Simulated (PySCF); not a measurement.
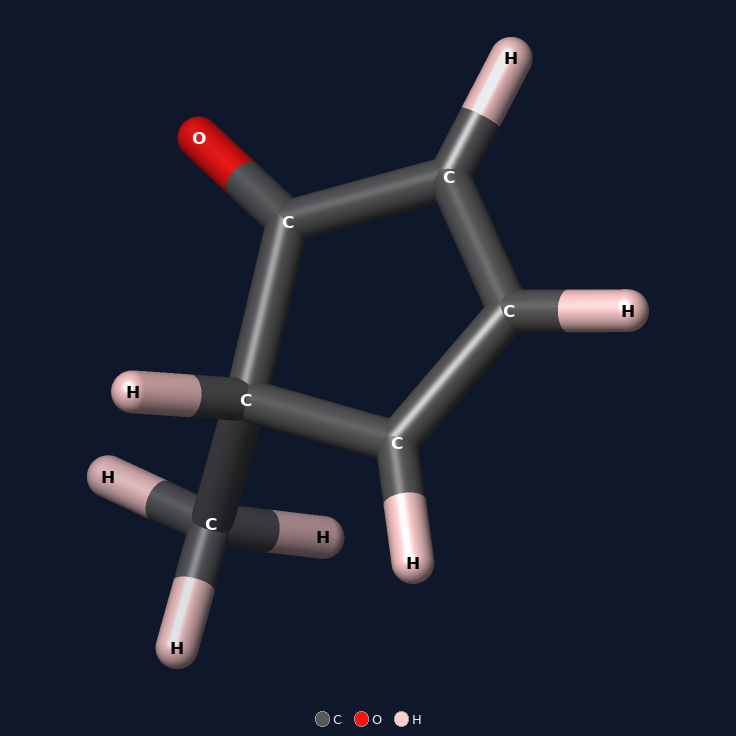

Charge 0, doublet. The geometry was computed by an optimisation with GFN2-xTB. No frequency run is at hand to confirm it as a minimum. Properties computed with UKS B3LYP, pcH-1 on C H O, non-relativistic (PySCF 2.14.0).

What is the isotropic g value?

2.00383.

Estimate the ⟨S²⟩ of the determinant.

0.775.

The PySCF run behind this (14 atoms in its input) took 40 s of wall time on one thread of Arm Neoverse V2, with a peak memory of 0.92 GiB. The host was shared with other jobs.
